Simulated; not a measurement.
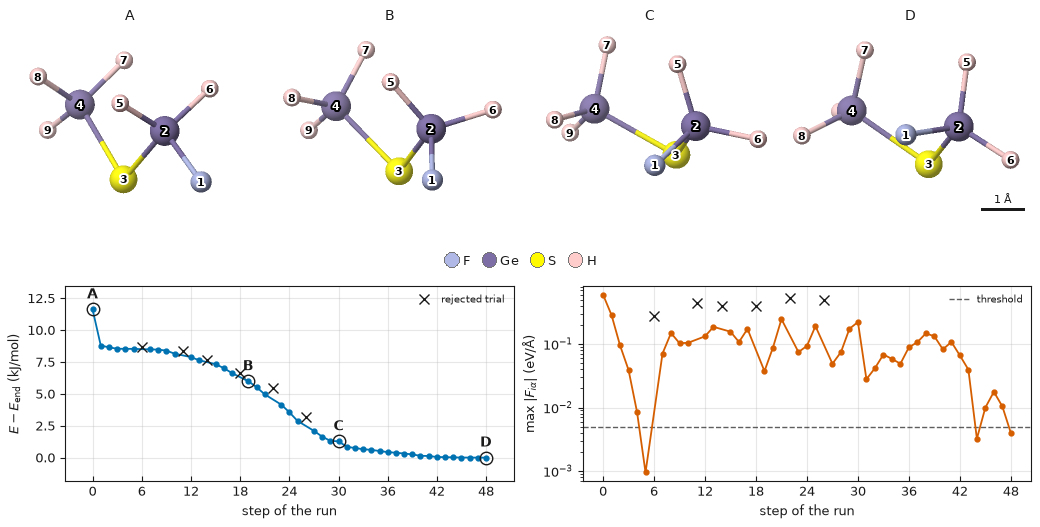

Frames of a relaxation of Ge2H5SF, marked on the history of the run. The picture is a ball-and-stick view, seen from a free direction.

The start comes from PBE-D4/def2-SVP.

These are results of RKS PBE0-D4/def2-TZVP, not measurements. (force threshold 0.005 eV/Å; at most 150 steps)

Question: Describe the path.

Answer: The largest move after the best rigid fit is that of H5, 2.26 Å. Largest moves by element: H 2.26 Å, F 2.09 Å, S 0.84 Å, Ge 0.43 Å. Some distances before and after: Ge2–S3 2.238 → 2.194 Å, S3–Ge4 2.257 → 2.235 Å, Ge2–H5 1.553 → 1.534 Å, Ge4–H7 1.552 → 1.536 Å. Among the angles between lasting bonds that change: S3–Ge2–H6 111.9° → 108.8°, F1–Ge2–S3 105.4° → 108.3°, F1–Ge2–H5 106.9° → 104.4°. Among other motions, groups turn about Ge2–S3 by about 120°, S3–Ge4 by about 25°. After 42 accepted moves (48 points after the start) the energy has fallen by 11.6 kJ/mol. The largest force component goes from 0.6 to 0.004 eV/Å. The line search rejected the trial steps at points 6, 11, 14, 18, 22, 26 of the run, counted from 0. The forces were under the threshold at step 5 (counted from 0), but the run went on from there. The run took 2.7 min on 4 threads of Arm Neoverse V2, on a shared host. From step 0 to 19: H5 moves most (0.81 Å), energy −5.63 kJ/mol. From step 19 to 30: F1 moves most (0.91 Å), energy −4.71 kJ/mol. From step 30 to 48: H7 moves most (0.80 Å), energy −1.28 kJ/mol.

| step | E − E(0), kJ/mol | largest force component, eV/Å | note |
| --- | --- | --- | --- |
| 0 | 0.00 | 0.6009 |  |
| 1 | -2.83 | 0.2861 |  |
| 2 | -2.97 | 0.0953 |  |
| 3 | -3.08 | 0.0391 |  |
| 4 | -3.09 | 0.0085 |  |
| 5 | -3.09 | 0.0009 |  |
| 6 | -2.91 | 0.2773 | rejected |
| 7 | -3.13 | 0.0710 |  |
| 8 | -3.15 | 0.1491 |  |
| 9 | -3.23 | 0.1033 |  |
| 10 | -3.47 | 0.1046 |  |
| 12 | -3.74 | 0.1324 |  |
| 14 | -3.96 | 0.3913 | rejected |
| 16 | -4.60 | 0.1078 |  |
| 18 | -4.95 | 0.3924 | rejected |
| 20 | -6.09 | 0.0881 |  |
| 22 | -6.18 | 0.5263 | rejected |
| 24 | -8.06 | 0.0936 |  |
| 26 | -8.44 | 0.4928 | rejected |
| 28 | -9.97 | 0.0745 |  |
| 30 | -10.35 | 0.2227 |  |
| 32 | -10.87 | 0.0417 |  |
| 34 | -11.02 | 0.0584 |  |
| 36 | -11.19 | 0.0890 |  |
| 38 | -11.30 | 0.1477 |  |
| 40 | -11.48 | 0.0824 |  |
| 42 | -11.57 | 0.0661 |  |
| 44 | -11.61 | 0.0032 |  |
| 46 | -11.62 | 0.0177 |  |
| 48 | -11.62 | 0.0040 |  |
